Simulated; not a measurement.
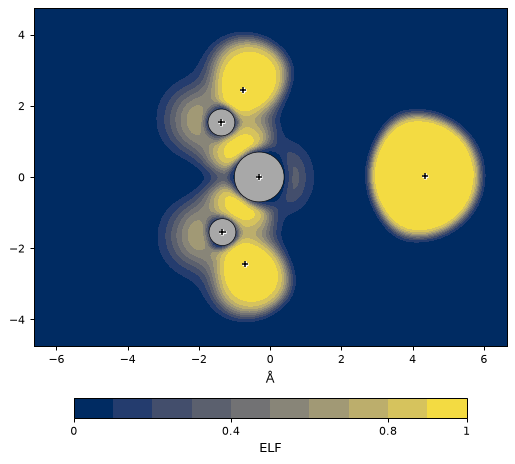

The electron localisation function on a plane through atoms (crosses mark nuclei in the plane; grey discs cover the cores).

Method: RKS PBE0-D4/def2-TZVPP.

Candidates:
A. CH3BClN···HCl
B. C3H9ClSi···H2
C. GaH5OS

Which candidate gave the map?

Answer. Candidate B: C3H9ClSi···H2 on the plane of atoms Si1, C4 and H12, which holds Si, H and C. C–Si (1.86 Å): the ELF peaks at about 0.95 between the atoms, as expected for a shared electron pair.

Cost: 3 timed runs behind this (PBE0-D4/def2-TZVPP; inputs of 8 to 16 atoms) took 3.8 to 8 s of wall time each, on 4 to 8 threads of Intel Xeon at 2.5 GHz or Intel Xeon at 2.7 GHz. The hosts were shared, and the program was a development build.
